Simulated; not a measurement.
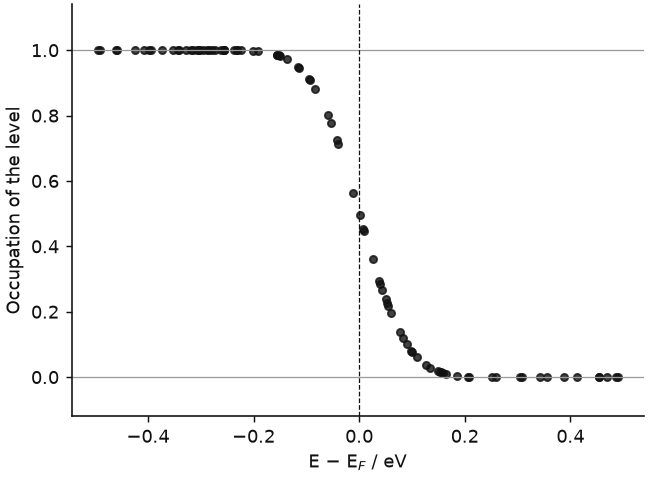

Occupations of the one-electron levels of the k mesh against their energy, from a run on TiW, space group P4/mmm (No. 123), 4 atoms in the cell, with the program.

Which smearing scheme was used (Fermi-Dirac, Gaussian, Methfessel-Paxton or cold), and about what width?

Answer. Gaussian smearing with a width of 0.1 eV. The occupations stay between 0 and 1 and die off fast, as an error function; the slope at the Fermi level is 1/(√π × width).

Timing: the run behind this (4 atoms in its input) took 35 s on one thread of Arm Neoverse V2. The host was shared with other jobs. The program was a development build.
